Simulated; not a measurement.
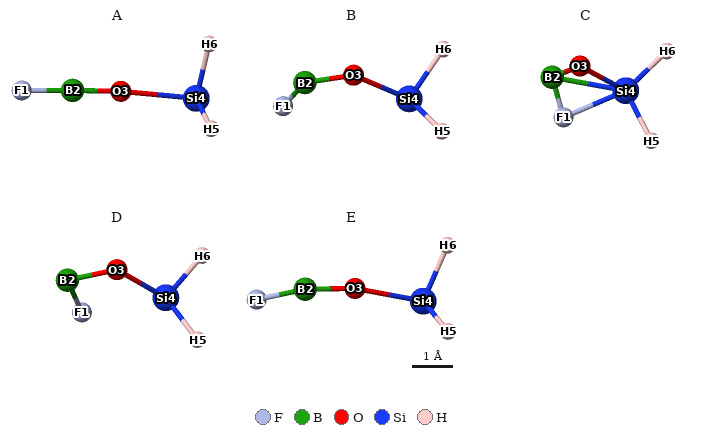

5 geometries from one relaxation of BSiH$_{2}$OF, in shuffled order. Style: ball-and-stick. Shown face on.

The calculation used RKS PBE-D4/def2-SVP. (force threshold 0.03 eV/Å; at most 250 steps)

### Order the frames from highest to lowest energy.

C, D, B, E, A. They are steps 0, 5, 10, 14, 26, at +189.7 kcal/mol, +35.2 kcal/mol, +11.3 kcal/mol, +3.81 kcal/mol relative to the last. The atom that moves furthest after the best rigid fit is F1 (2.03 Å). Largest moves by element: F 2.03 Å, O 1.19 Å, Si 1.12 Å, H 0.83 Å, B 0.52 Å. Among the contacts that change: F1–Si4 1.710 → 4.500 Å, B2–Si4 1.887 → 3.239 Å, O3–Si4 1.751 → 2.041 Å, F1–B2 1.059 → 1.284 Å. Bonds break, among them: B2–Si4 (1.89 → 3.24 Å), F1–Si4 (1.71 → 4.50 Å). Bond angles that change, for instance: B2–O3–Si4 73.9° → 165.2°, F1–B2–O3 99.3° → 176.4°, O3–Si4–H6 112.8° → 88.4°. After 26 geometry steps the energy has fallen by 189.7 kcal/mol. The largest force component goes from 36 to 0.013 eV/Å. The run took 46 s on 2 threads of Intel Xeon Platinum 8175M @ 2.50GHz (shared host).
